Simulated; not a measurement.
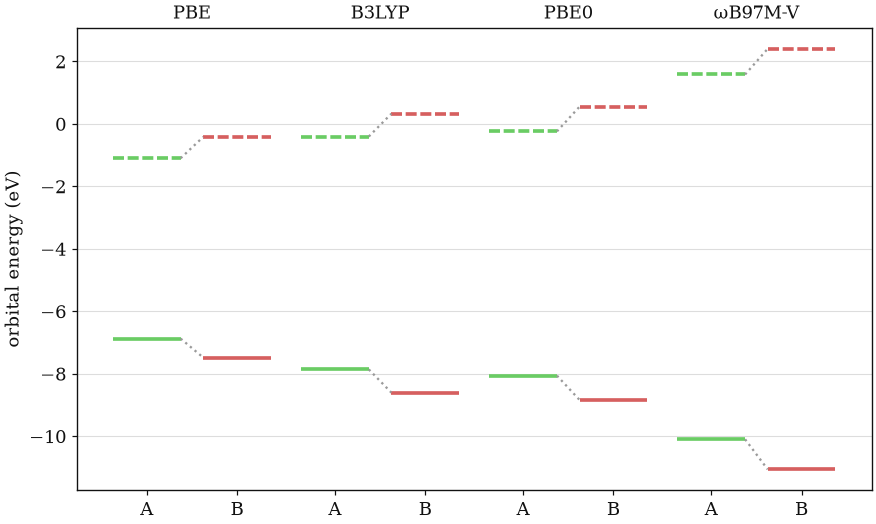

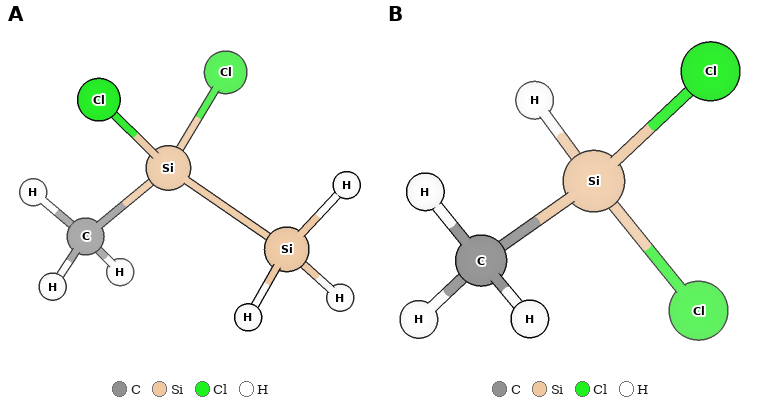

One change: A, CH₆Cl₂Si₂ (SMILES C[Si]([SiH3])(Cl)Cl), becomes B, CH₄Cl₂Si (SMILES C[SiH](Cl)Cl). SiH₃ on Si is replaced by H. HOMO (solid) and LUMO (dashed) computed in def2-TZVPP at PBE0-D4/def2-TZVP geometries, both minima by their frequencies, gas phase. Empty levels above zero depend strongly on the basis.

Q: What does the change do to HOMO and LUMO?

A: PBE: the HOMO falls by 0.60 eV, the LUMO rises by 0.68 eV, and the separation goes from 5.78 to 7.06 eV. B3LYP: the HOMO falls by 0.74 eV, the LUMO rises by 0.73 eV, and the separation goes from 7.46 to 8.93 eV. PBE0: the HOMO falls by 0.78 eV, the LUMO rises by 0.79 eV, and the separation goes from 7.82 to 9.39 eV. ωB97M-V: the HOMO falls by 0.96 eV, the LUMO rises by 0.82 eV, and the separation goes from 11.68 to 13.47 eV.

Q: Do the functionals agree on the effect?

A: They agree on the direction for both levels; the HOMO shift lies between −0.96 and −0.60 eV and the LUMO shift between 0.68 and 0.82 eV, while the separations themselves differ by up to 6.4 eV between functionals.
